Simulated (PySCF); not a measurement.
## Atomic calculation for Zr

System: Zr, configuration 1s2 2s2 2p6 3s2 3p6 3d10 4s2 4p6 4d2 5s1 5p1, multiplicity 5.
Method: unrestricted BHandHLYP, x2c-TZVPPall plus 1 even-tempered diffuse shell per l, spin-free X2C-1e, Gaussian nucleus (PySCF).

## Results in brief

- outcome: converged
- total energy: −3598.1554 hartree
- ⟨S²⟩: 6.002
- ⟨L²⟩: 13.97
- SCF iterations: 11
- hardware: 1 CPU thread, shared host
- CPU time: 5.3 s (integrals apart)

## Notes

This is not the ground configuration of the species. ⟨L²⟩ departs from that of the intended term, so the determinant mixes terms.

## Input
```python
from pyscf import gto, scf, dft, mp, cc
import basis_set_exchange as bse
mol = gto.M(atom="Zr 0 0 0", charge=0, spin=4, symmetry="D2h",
            basis=gto.basis.parse(bse.get_basis("x2c-TZVPPall", elements=["Zr"], fmt="nwchem", augment_diffuse=1)),
            nucmod="G")
mf = dft.UKS(mol, xc="BHANDHLYP").sfx2c1e()
mf.irrep_nelec = {'Ag': (8, 6), 'B1g': (2, 1), 'B2g': (1, 1), 'B3g': (1, 1), 'B1u': (3, 3), 'B2u': (4, 3), 'B3u': (3, 3)}
mf.kernel()
```

The script is an equivalent of what the driver set up; the driver started from orbitals of its own, so the log can be shorter than this script's would be, and it computed the properties (radii, ⟨L²⟩, response) afterwards. It held the occupations shell by shell, which the script's counts by irreducible representation don't always enforce.

## Output (extracts)
```
damping factor = 0
level_shift factor = 0
DIIS = <class 'pyscf.scf.diis.CDIIS'>
diis_start_cycle = 1
diis_space = 10
diis_damp = 0
SCF conv_tol = 1e-09
SCF conv_tol_grad = None
number electrons alpha = 22  beta = 18
XC functionals = BHANDHLYP
    A. D. Becke.,  J. Chem. Phys. 98, 1372 (1993)
    Defined through Gaussian implementation.
cycle= 1 E= -3598.15486041615  delta_E= -0.0068  |g|= 0.0264  |ddm|= 0.252
cycle= 2 E= -3598.15515198757  delta_E= -0.000292  |g|= 0.00625  |ddm|= 0.0398
cycle= 3 E= -3598.15521763488  delta_E= -6.56e-05  |g|= 0.00264  |ddm|= 0.0195
cycle= 4 E= -3598.15526659174  delta_E= -4.9e-05  |g|= 0.0021  |ddm|= 0.0124
cycle= 5 E= -3598.15529794543  delta_E= -3.14e-05  |g|= 0.00165  |ddm|= 0.00951
cycle= 6 E= -3598.15535075234  delta_E= -5.28e-05  |g|= 0.000741  |ddm|= 0.0273
cycle= 7 E= -3598.15535816281  delta_E= -7.41e-06  |g|= 0.00046  |ddm|= 0.00764
cycle= 8 E= -3598.15536089967  delta_E= -2.74e-06  |g|= 0.000247  |ddm|= 0.00399
cycle= 9 E= -3598.15536190418  delta_E= -1e-06  |g|= 3.35e-05  |ddm|= 0.00398
cycle= 10 E= -3598.15536191296  delta_E= -8.78e-09  |g|= 4.91e-06  |ddm|= 0.000413
cycle= 11 E= -3598.15536191301  delta_E= -5.64e-11  |g|= 5.05e-07  |ddm|= 2.89e-05
converged SCF energy = -3598.15536191301  <S^2> = 6.0016845  2S+1 = 5.0006737
```

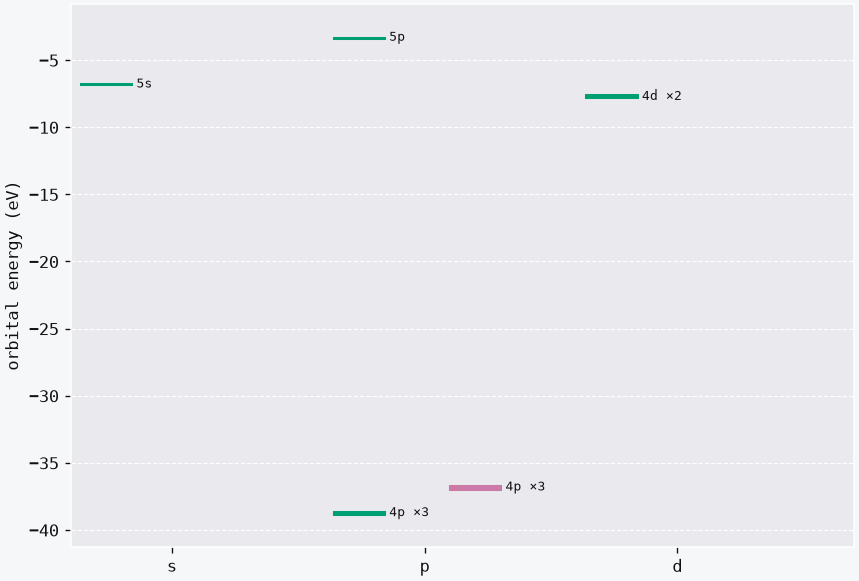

Fig. 1: Orbital energies of the mean field, from the top down to −38.8 eV, by angular momentum, α spin at the left of each column and β at the right; ×n counts the orbitals under one label. The highest filled orbital is 5p α at −3.32 eV, the lowest empty one s β at −2.68 eV.
